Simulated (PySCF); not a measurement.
## Core-level calculation of Si3PH9O

- system: Si3PH9O, SMILES [SiH3][SiH2]O[SiH2]P
- method: delta-SCF UKS B3LYP, pcX-2 on the ionised atom, pcseg-1 elsewhere, spin-free X2C (PySCF 2.14.0)

Figures and captions count atoms from 1; the log counts them from 0 in places.

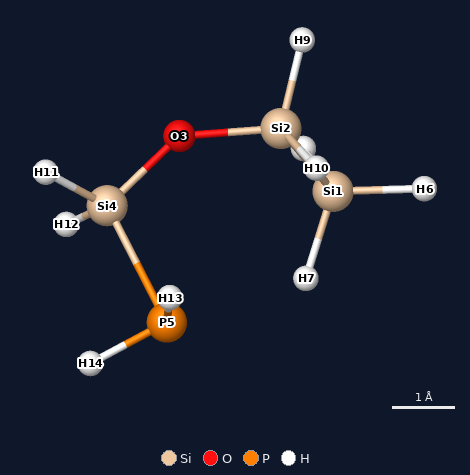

*The input geometry (ball-and-stick view, seen at a tilt; atoms are numbered from 1 in the order of the input).*

**Input file**
```
{"job": {"kind": "xps", "xc": "B3LYP"}, "charge": 0, "multiplicity": 1}
Si    -2.441389     0.169659    -0.654263
Si    -1.022504     0.214141     1.215703
O      0.249039    -0.845459     1.002795
Si     1.634077    -1.001951     0.101299
P      2.004018     0.949778    -0.988667
H     -3.530986     1.182329    -0.489226
H     -1.662238     0.488687    -1.890004
H     -3.059852    -1.183414    -0.808795
H     -1.753772    -0.193579     2.450847
H     -0.496472     1.603366     1.416297
H      2.746975    -1.397866     1.011675
H      1.452108    -2.058874    -0.937812
H      2.645937     1.576310     0.123328
H      3.227846     0.482034    -1.560094
```

The first line tells a small driver script what to run in PySCF; the rest is the geometry in Å.

Run on 1 CPU thread, shared host.

Run as:
```bash
OMP_NUM_THREADS=1 python <driver script> task.json out
```

**The program's output**
```
ground state, core basis on atom 0 (Si), 173 functions
  cycle   1  E = -1292.97916037  |g| = 7.31e-01
  cycle   2  E = -1292.67040959  |g| = 1.44e+00
  cycle   3  E = -1293.07964940  |g| = 8.36e-02
  cycle   4  E = -1293.08132655  |g| = 3.96e-02
  cycle   5  E = -1293.08193455  |g| = 4.72e-03
  cycle   6  E = -1293.08194243  |g| = 1.15e-03
  cycle   7  E = -1293.08194322  |g| = 2.39e-04
  E(ground) = -1293.08202298 Eh
hole in Si 1s of atom 0
  cycle   1  E = -1224.19905545  |g| = 4.39e+00
  cycle   2  E = -1224.23531877  |g| = 2.11e+00
  cycle   3  E = -1224.98897252  |g| = 6.77e-01
[... 91 cycles left out ...]
  cycle  11  E = -1214.16921745  |g| = 4.33e-04
  E(ion) = -1214.16941053 Eh   <S^2> = 0.7518   hole on atom = 1.000   binding energy = 2148.157 eV
hole in P 2p of atom 4
  cycle   1  E = -1287.71492800  |g| = 1.37e+00
  cycle   2  E = -1286.28942608  |g| = 1.55e+00
  cycle   3  E = -1287.86694499  |g| = 5.59e-01
  cycle   4  E = -1288.08093772  |g| = 1.73e-01
  cycle   5  E = -1288.09149928  |g| = 1.38e-01
  cycle   6  E = -1288.09877474  |g| = 1.85e-02
  cycle   7  E = -1288.09895517  |g| = 5.52e-03
  cycle   8  E = -1288.09897612  |g| = 1.20e-03
  cycle   9  E = -1288.09897530  |g| = 2.86e-04
  E(ion) = -1288.09915947 Eh   <S^2> = 0.7524   hole on atom = 1.002   binding energy = 136.426 eV
  2p3/2 = 136.190 eV   2p1/2 = 137.075 eV
```

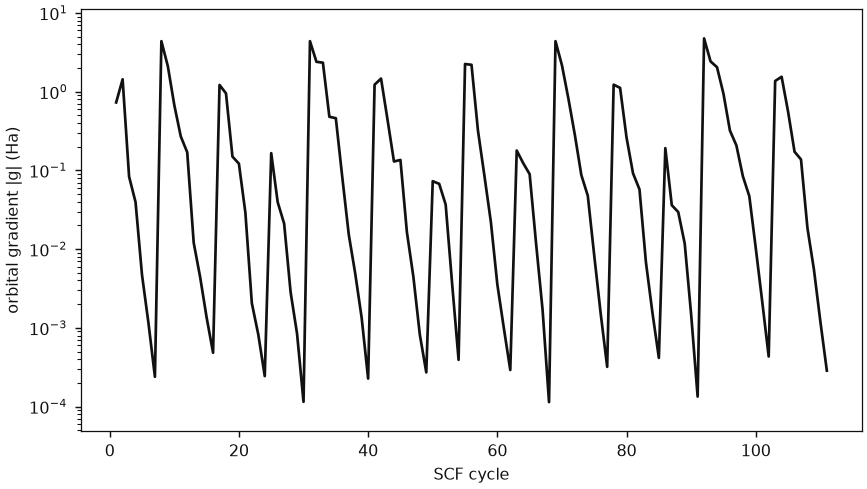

*Convergence of the self-consistent field: orbital gradient |g| against the SCF cycle.*

All cycles printed in the log are drawn one after another.

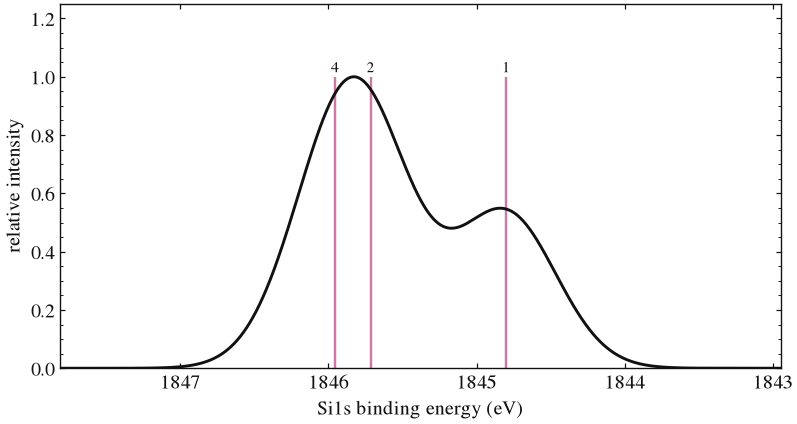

*Si1s binding energies by ΔSCF of the atoms computed, labelled by atom number, with a Gaussian envelope of 0.8 eV full width.*

They run from 1844.80 eV (atom 1) to 1845.96 eV (atom 4).

**Results in brief**

| quantity | value |
| --- | --- |
| outcome | converged |
| wall time | 83 s |
| peak memory | 0.78 GiB |

Hardware used: one thread of Arm Neoverse V1. The machine was shared with other jobs.
